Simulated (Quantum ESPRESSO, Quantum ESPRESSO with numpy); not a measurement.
# Band extrema and thermoelectric coefficients of MgCdS2 (invented, alpha-NaFeO2 type), part 6 of 7

Aim: where do the bands of MgCdS2 (invented, alpha-NaFeO2 type) have their extrema, how heavy are electrons and holes, and what Seebeck coefficient follows?

Quantum ESPRESSO 7.5; DFT PBEsol, scalar-relativistic, plane waves, GBRV ultrasoft pseudopotentials.

So far. Step 4 (Ground state): At this level the gap is 1.46 eV on the k-mesh of the self-consistent run, which can miss the band edges. Step 6 (Bands along a path): The path shows an indirect gap of 1.32 eV (valence top at T, conduction bottom at F). The least direct gap is 1.49 eV. The relaxed cell has a = 3.752, c = 18.342 Å (conventional setting).

**8. Effective masses**

Central differences along 13 directions give the curvature at each extremum. Two step lengths are used, which the caption names.

bands.in reads:

```
 &control
  verbosity = 'high'
    calculation='bands',
    prefix='x',
    outdir='./tmp',
    pseudo_dir='./pseudo',
 /
 &system
  nbnd = 27
    ibrav=0,
    nat=4,
    ntyp=3,
    ecutwfc=45.0,
    ecutrho=270.0,
    occupations='fixed',
 /
 &electrons
  diago_full_acc = .true.
  diago_thr_init = 1.0d-9
    conv_thr=1.0d-12,
    mixing_beta=0.7,
    electron_maxstep=100,
 /
ATOMIC_SPECIES
 Mg     24.3050  Mg.upf
 Cd    112.4140  Cd.upf
 S      32.0600  S.upf
CELL_PARAMETERS angstrom
     1.876186251    1.083216637    6.113877733
    -1.876186251    1.083216637    6.113877733
     0.000000000   -2.166433274    6.113877733
ATOMIC_POSITIONS crystal
 Mg     0.000000000   0.000000000   0.000000000
 Cd     0.500000000   0.500000000   0.500000000
 S      0.253775025   0.253775025   0.253775025
 S      0.746224975   0.746224975   0.746224975
K_POINTS crystal
 212
   0.000000000 -0.500000000 -0.500000000 1
   0.011944173 -0.511944173 -0.500000000 1
   0.006895971 -0.493104029 -0.513791943 1
   0.038922155 -0.461077845 -0.461077845 1
   0.013321994 -0.503569617 -0.509752376 1
   0.003569617 -0.513321994 -0.490247624 1
   0.035967925 -0.480923686 -0.472477881 1
  -0.019076314 -0.535967925 -0.527522119 1
      [... 204 more points cut here ...]
```

Run with:

```bash
> OMP_NUM_THREADS=1 mpirun -n 4 pw.x -nk 4 -in bands.in > bands.out
```

Log:

```text
[banner, memory and clock lines left out]
Program PWSCF v.7.5

     Atomic positions and unit cell read from directory:
     ./tmp/x.save/

     Message from routine setup:
     using ibrav=0 with symmetry is DISCOURAGED, use correct ibrav instead

     G-vector sticks info

     bravais-lattice index     =            0
     lattice parameter (alat)  =      12.2575  a.u.
     unit-cell volume          =     503.1018 (a.u.)^3
     number of atoms/cell      =            4
     number of atomic types    =            3
     number of electrons       =        34.00
     number of Kohn-Sham states=           27
     kinetic-energy cutoff     =      45.0000  Ry
     charge density cutoff     =     270.0000  Ry
     Exchange-correlation= SLA  PW   PSX  PSC
                           (   1   4  10   8   0   0   0)

     celldm(1)=  12.257454  celldm(2)=   0.000000  celldm(3)=   0.000000
     celldm(4)=   0.000000  celldm(5)=   0.000000  celldm(6)=   0.000000

     crystal axes: (cart. coord. in units of alat)
               a(1) = (   0.289251   0.166999   0.942574 )
               a(2) = (  -0.289251   0.166999   0.942574 )
               a(3) = (   0.000000  -0.333998   0.942574 )

     reciprocal axes: (cart. coord. in units 2 pi/alat)
               b(1) = (  1.728604  0.998010  0.353642 )
               b(2) = ( -1.728604  0.998010  0.353642 )
               b(3) = (  0.000000 -1.996020  0.353642 )

     PseudoPot. # 1 for Mg read from file:
     ./pseudo/Mg.upf
     Pseudo is Ultrasoft, Zval = 10.0
     Using radial grid of  821 points,  7 beta functions with:
                l(1) =   0
                l(2) =   0
                l(3) =   0
                l(4) =   1
                l(5) =   1
                l(6) =   2
                l(7) =   2
     Q(r) pseudized with  8 coefficients,  rinner =    1.200   1.200   1.200
                                                       1.200   1.200

     PseudoPot. # 2 for Cd read from file:
     ./pseudo/Cd.upf
     Pseudo is Ultrasoft + core correction, Zval = 12.0
     Using radial grid of  889 points,  6 beta functions with:
                l(1) =   0
                l(2) =   0
                l(3) =   1
                l(4) =   1
                l(5) =   2
                l(6) =   2
     Q(r) pseudized with  6 coefficients,  rinner =    1.000   1.000   1.000
                                                       1.000   1.000

     PseudoPot. # 3 for S  read from file:
     ./pseudo/S.upf
     Pseudo is Ultrasoft + core correction, Zval =  6.0
     Using radial grid of  907 points,  6 beta functions with:
                l(1) =   0
                l(2) =   0
                l(3) =   1
                l(4) =   1
                l(5) =   2
                l(6) =   2
     Q(r) pseudized with  8 coefficients,  rinner =    1.300   1.300   1.300
                                                       1.300   1.300

     atomic species   valence    mass     pseudopotential
     Mg               10.00    24.30500     Mg( 1.00)
     Cd               12.00   112.41400     Cd( 1.00)
     S                 6.00    32.06000     S ( 1.00)

     12 Sym. Ops., with inversion, found

   Cartesian axes

     site n.     atom                  positions (alat units)
         1        Mg     tau(   1) = (   0.0000000   0.0000000   0.0000000  )
         2        Cd     tau(   2) = (   0.0000000   0.0000000   1.4138607  )
         3        S      tau(   3) = (   0.0000000  -0.0000000   0.7176050  )
         4        S      tau(   4) = (  -0.0000000  -0.0000000   2.1101163  )

   Crystallographic axes

     site n.     atom                  positions (cryst. coord.)
         1        Mg     tau(   1) = (  0.0000000  0.0000000  0.0000000  )
         2        Cd     tau(   2) = (  0.5000000  0.5000000  0.5000000  )
         3        S      tau(   3) = (  0.2537750  0.2537750  0.2537750  )
         4        S      tau(   4) = (  0.7462250  0.7462250  0.7462250  )

     number of k points=   212
                       cart. coord. in units 2pi/alat
        k(    1) = (   0.8643019   0.4990049  -0.3536416), wk =   0.0094340
        k(    2) = (   0.9055954   0.4990049  -0.3536416), wk =   0.0094340
        k(    3) = (   0.8643019   0.5402984  -0.3536416), wk =   0.0094340
        k(    4) = (   0.8643019   0.4990049  -0.3123482), wk =   0.0094340
        k(    5) = (   0.8935008   0.5282038  -0.3536416), wk =   0.0094340
        k(    6) = (   0.8935008   0.4698060  -0.3536416), wk =   0.0094340
        [...]

                       cryst. coord.
        k(    1) = (  -0.0000000  -0.5000000  -0.5000000), wk =   0.0094340
        k(    2) = (   0.0119442  -0.5119442  -0.5000000), wk =   0.0094340
        k(    3) = (   0.0068960  -0.4931040  -0.5137919), wk =   0.0094340
        k(    4) = (   0.0389222  -0.4610778  -0.4610778), wk =   0.0094340
        k(    5) = (   0.0133220  -0.5035696  -0.5097524), wk =   0.0094340
        k(    6) = (   0.0035696  -0.5133220  -0.4902476), wk =   0.0094340
        [...]

     Dense  grid:    37681 G-vectors     FFT dimensions: (  72,  72,  72)

     Smooth grid:    20449 G-vectors     FFT dimensions: (  54,  54,  54)

     Dynamical RAM for                 wfc:       1.06 MB

     Dynamical RAM for     wfc (w. buffer):       1.06 MB

     Dynamical RAM for           str. fact:       1.72 MB

     Dynamical RAM for           local pot:       0.00 MB

     Dynamical RAM for          nlocal pot:       2.86 MB

     Dynamical RAM for                qrad:       5.28 MB

     Dynamical RAM for          rho,v,vnew:      10.27 MB

     Dynamical RAM for           G-vectors:       2.31 MB

     Dynamical RAM for          h,s,v(r/c):       0.13 MB

     Dynamical RAM for          <psi|beta>:       0.03 MB

     Dynamical RAM for                 psi:       2.11 MB

     Dynamical RAM for                hpsi:       2.11 MB

     Dynamical RAM for                spsi:       2.11 MB

     Dynamical RAM for      wfcinit/wfcrot:       2.13 MB

     Dynamical RAM for           addusdens:      30.18 MB

     The potential is recalculated from file :
     ./tmp/x.save/charge-density

     negative rho (up, down):  2.171E-02 0.000E+00
     Starting wfcs are   22 randomized atomic wfcs +    5 random wfcs

     Band Structure Calculation
     Davidson diagonalization with overlap

     Computing kpt #:     1  of    53 on this pool

     Computing kpt #:     2  of    53 on this pool

     Computing kpt #:     3  of    53 on this pool

     Computing kpt #:     4  of    53 on this pool

     Computing kpt #:     5  of    53 on this pool

     Computing kpt #:     6  of    53 on this pool

     Computing kpt #:     7  of    53 on this pool

     Computing kpt #:     8  of    53 on this pool

     Computing kpt #:     9  of    53 on this pool

     Computing kpt #:    10  of    53 on this pool

     Computing kpt #:    11  of    53 on this pool

     Computing kpt #:    12  of    53 on this pool

     Computing kpt #:    13  of    53 on this pool

     Computing kpt #:    14  of    53 on this pool

     Computing kpt #:    15  of    53 on this pool

     Computing kpt #:    16  of    53 on this pool

[...]
Computing kpt #:    46  of    53 on this pool

     Computing kpt #:    47  of    53 on this pool

     Computing kpt #:    48  of    53 on this pool

     Computing kpt #:    49  of    53 on this pool

     Computing kpt #:    50  of    53 on this pool

     Computing kpt #:    51  of    53 on this pool

     Computing kpt #:    52  of    53 on this pool

     Computing kpt #:    53  of    53 on this pool

     ethr =  1.00E-09,  avg # of iterations = 51.3

     End of band structure calculation

          k = 0.8643 0.4990-0.3536 (  2558 PWs)   bands (ev):

   -67.0854 -34.0479 -34.0445 -34.0415  -4.1252  -4.1138  -0.2107  -0.1241
     0.0570   0.2722   0.4383   2.5200   3.0520   5.4299   5.4595   7.1968
     7.2775   8.7708  11.2657  12.5047  13.7030  13.7201  16.1893  18.4174
    19.5139  19.6748  19.7927

          k = 0.9056 0.4990-0.3536 (  2566 PWs)   bands (ev):

   -67.0854 -34.0479 -34.0445 -34.0415  -4.1329  -4.1112  -0.2090  -0.1237
     0.0571   0.2709   0.4333   2.5271   3.0636   5.4271   5.4559   7.1909
     7.2715   8.7900  11.2776  12.5156  13.6962  13.7319  16.1953  18.3904
    19.4804  19.6196  19.7529

          k = 0.8643 0.5403-0.3536 (  2566 PWs)   bands (ev):

   -67.0854 -34.0479 -34.0445 -34.0416  -4.1276  -4.1118  -0.2089  -0.1234
     0.0573   0.2709   0.4354   2.5246   3.0597   5.4125   5.4616   7.1771
     7.2710   8.7933  11.2881  12.5192  13.6777  13.7345  16.2117  18.3928
    19.4759  19.5869  19.7794

          k = 0.8643 0.4990-0.3123 (  2569 PWs)   bands (ev):

   -67.0854 -34.0479 -34.0445 -34.0415  -4.1411  -4.0979  -0.2102  -0.1243
     0.0561   0.2722   0.4364   2.5245   3.0610   5.4347   5.4425   7.1882
     7.2549   8.7935  11.2916  12.5117  13.6930  13.7195  16.2145  18.3942
    19.4651  19.6924  19.7097

     [... levels at further points cut ...]
          k =-0.2416 0.4534-0.0477 (  2569 PWs)   bands (ev):

   -67.0855 -34.0481 -34.0425 -34.0412  -4.8971  -4.0342  -0.1589  -0.0800
    -0.0113   0.1391   0.1492   3.0685   4.7356   4.9016   6.0973   6.3063
     7.3913  11.3709  12.5751  13.2415  14.5485  14.6789  15.2771  15.7580
    15.9581  16.7485  19.0033

     XML data file, pseudopotentials, collected wavefunctions
```

Elapsed: 3.2 min, on 4 MPI ranks of Arm Neoverse V1, shared host; peak memory 0.11 GiB; 13 min of CPU time.

This step gave:

| Property | Result |
| --- | --- |
| gap | 1.321 eV |
| least direct gap at the extrema | 1.493 eV |

Principal masses from central differences at 0.008 and 0.03 1/Å; none where several bands meet, where no mass tensor could be fitted or where the gap at the point is too small for a parabola; 0.04 and 0.08 1/Å away from Γ, extrapolated to zero step, since the plane-wave count jumps with k. Band extrema:

| band | point | k1 | k2 | k3 | valleys in the zone | degeneracy | E - E_VBM (eV) | direct gap there (eV) | m1 (m_e) | m2 (m_e) | m3 (m_e) | DOS mass of one valley (m_e) | conductivity mass (m_e) | non-parabolicity (1/eV) |
| --- | --- | --- | --- | --- | --- | --- | --- | --- | --- | --- | --- | --- | --- | --- |
| conduction | F | 0 | -0.5 | 0.5 | 3 | 1 | 1.321 | 1.493 | 0.218 | 0.251 | 0.489 | 0.299 | 0.283 | - |
| conduction | Γ | 0 | 0 | 0 | 1 | 1 | 2.172 | 2.507 | 0.161 | 0.175 | 0.175 | 0.17 | 0.17 | - |
| valence | T | -0.5 | -0.5 | -0.5 | 1 | 2 | 0 | 4.072 | - | - | - | - | - | - |
| valence | Γ-S_0 0.49 | 0 | 0.1674 | -0.1674 | 6 | 1 | -0.0172 | 3.967 | 0.281 | 1.29 | 3.22 | 1.05 | 0.646 | - |

Cartesian directions of the cell. Directional masses, by row:

| band | point | branch from the edge | offset from the edge (eV) | m along 100 (m_e) | m along 010 (m_e) | m along 001 (m_e) | m along 110 (m_e) | m along 101 (m_e) | m along 011 (m_e) | m along 111 (m_e) |
| --- | --- | --- | --- | --- | --- | --- | --- | --- | --- | --- |
| conduction | F | 1 | 0 | 0.316 | 0.27 | 0.267 | 0.338 | 0.413 | 0.319 | 0.469 |
| conduction | Γ | 1 | 0 | 0.175 | 0.175 | 0.161 | 0.175 | 0.167 | 0.167 | 0.17 |
| valence | T | 1 | 0 | 7.01 | 7.09 | 2.27 | 7.04 | 3.45 | 2.92 | 4.84 |
| valence | T | 2 | 0 | 0.271 | 0.272 | 2.27 | 0.272 | 0.484 | 0.497 | 0.379 |
| valence | Γ-S_0 0.49 | 1 | 0 | 0.804 | 1.07 | 0.405 | 0.736 | 1.9 | 1.07 | 3.02 |

The band alignment (eV, zero at the valence-band maximum):

|  | energy (eV) |
| --- | --- |
| conduction F | 1.32 |
| conduction Γ | 2.17 |
| valence T | 0.00 |
| valence T | 0.00 |
| valence Γ-S_0 0.49 | -0.02 |

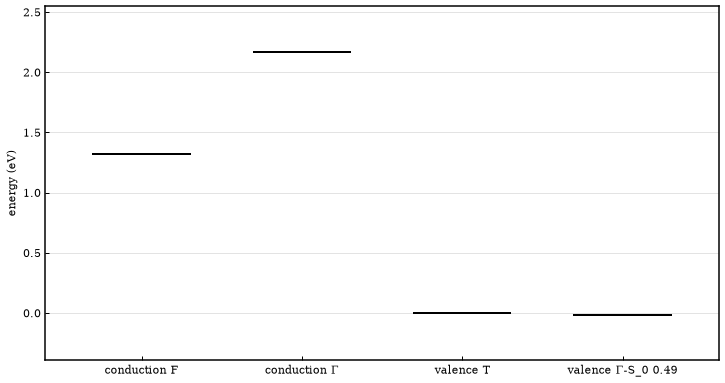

Band alignment.

The refined gap is 1.321 eV, 141 meV under the value on the ground-state mesh, which misses an extremum.

**9. Boltzmann transport at constant relaxation time**

Boltzmann transport with one relaxation time: doping only moves the chemical potential, and τ drops out of the Seebeck and Hall coefficients.

This step: DFT PBEsol, scalar-relativistic, plane waves, GBRV ultrasoft pseudopotentials (Quantum ESPRESSO with numpy post-processing).

This step gave:

```
hole density-of-states mass at 300 K     : 4.95 m_e, all valleys
electron density-of-states mass at 300 K : 0.626 m_e, all valleys; rough where light
gap used                                 : 1.321 eV
```

[end of part 6 of 7]

[Launcher and loader lines and one remark on files are left out of these logs.]

[Logs are printed without paths, hosts, clocks, repeated set-up lines and the standing remarks that a program may print on its own settings, such as how far it seeks lower states.]

[Hosts, paths, dates, database ids (printed as entryN), source tags and the programs' standing remarks are cut or masked in the printed files.]
